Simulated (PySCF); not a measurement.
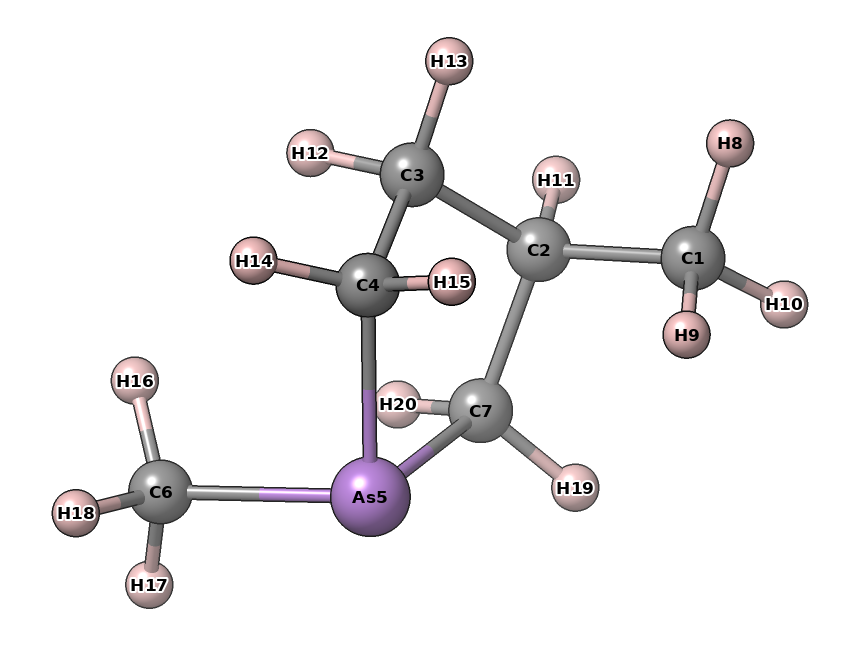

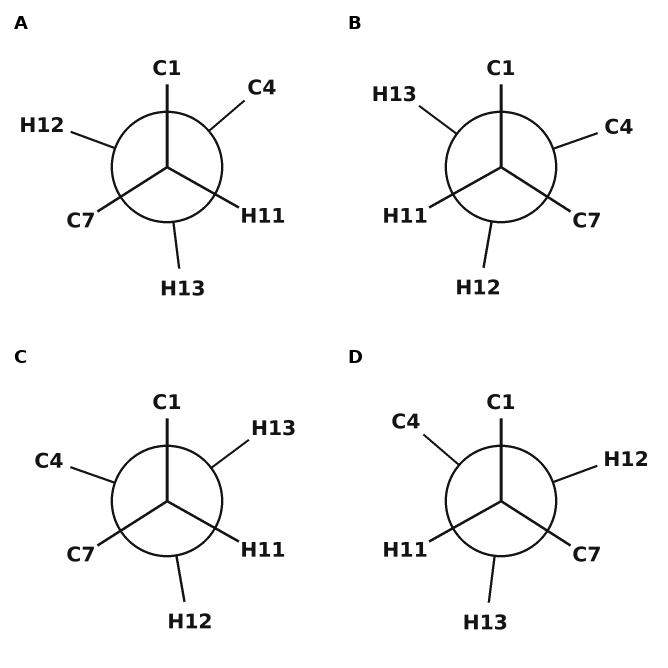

Atoms fade into the background with distance from the viewer. Bonds that would overlap in a projection are set slightly apart. The geometry was computed by an optimisation with PBE0-D3(BJ)/def2-SVP. No frequency run is at hand to confirm it as a minimum.

Which Newman projection shows the view along C2–C3, with C2 in front?

C. The torsion angle C1–C2–C3–C4 is −71°, synclinal (gauche).

Cost: a run of the PBE0-D3(BJ)/def2-SVP geometry optimisation behind this (20 atoms in its input) needed 97 s (wall time) on one thread of Arm Neoverse V1, with a peak memory of 0.78 GiB. The host was shared with other jobs.
